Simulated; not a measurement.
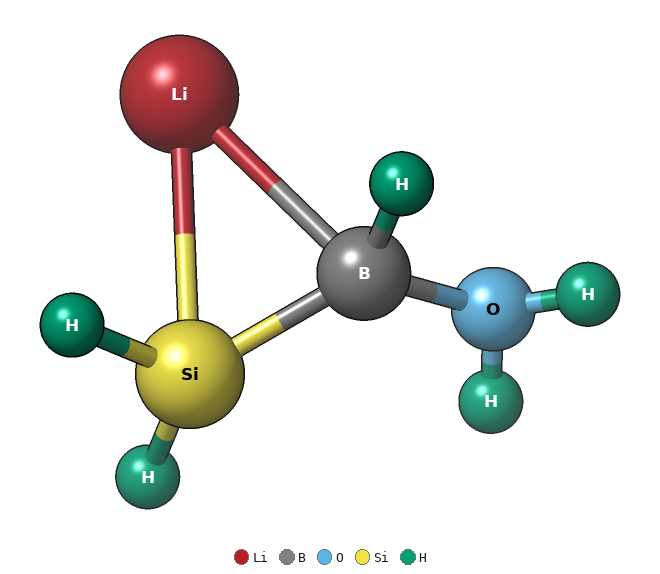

The species has charge +1 and is a spin singlet. Computed geometry: PBE0-D4/def2-TZVP optimisation. No frequency run is at hand to confirm it as a minimum. Method: RKS PBE-D4/def2-TZVPP.

What does the calculation give?

The species is BH5LiOSi(+).
- dispersion correction: −12.3 kJ/mol

The PBE-D4/def2-TZVPP run behind this (9 atoms in its input) took 2.4 s of wall time on 2 threads of Arm Neoverse V1. The host was shared, and the program was a development build.
